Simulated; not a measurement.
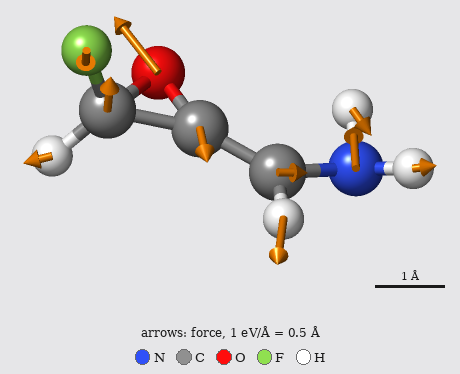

Starting geometry of C$_{3}$H$_{4}$FNO (coarse preliminary run) with the computed forces as orange arrows. The picture is a ball-and-stick view, seen from a free direction.

The start comes from a force field.

Level of theory: RKS PBE-D4/def2-SVP. (force threshold 0.03 eV/Å; at most 200 steps)

Question: Is this structure relaxed? If not, where do the atoms go?

Answer: It isn't relaxed: the largest force vector, on an H atom, is 2.33 eV/Å. The final displacements follow the starting forces only in part (cosine between the two patterns 0.44). An H atom moves most after the best rigid fit: 0.14 Å. Largest moves by element: H 0.14 Å, F 0.13 Å, C 0.11 Å, O 0.10 Å, N 0.04 Å. Near-neighbour distances that change, for instance: C–O 1.337 → 1.406 Å, C–H 1.044 → 1.101 Å, C–O 1.470 → 1.437 Å, C–C 1.311 → 1.341 Å. Bond angles that change, for instance: C–C–C 153.5° → 160.9°, C–N–H 108.0° → 114.0°, O–C–C 64.9° → 60.9°. After 7 accepted moves (8 points after the start) the energy has fallen by 7.85 kcal/mol. The largest force component goes from 2.1 to 0.014 eV/Å. The line search rejected the trial step at point 3 of the run, counted from 0.

Timing: the run behind this (10 atoms in its input) took 10 s (wall time) on 4 threads of Arm Neoverse V1. Launch command: `dft run in.yaml --threads 4 --pin off --events-out ev --progress --plain --max-ram 10444MiB`. The host was shared with other jobs. The program was a development build.
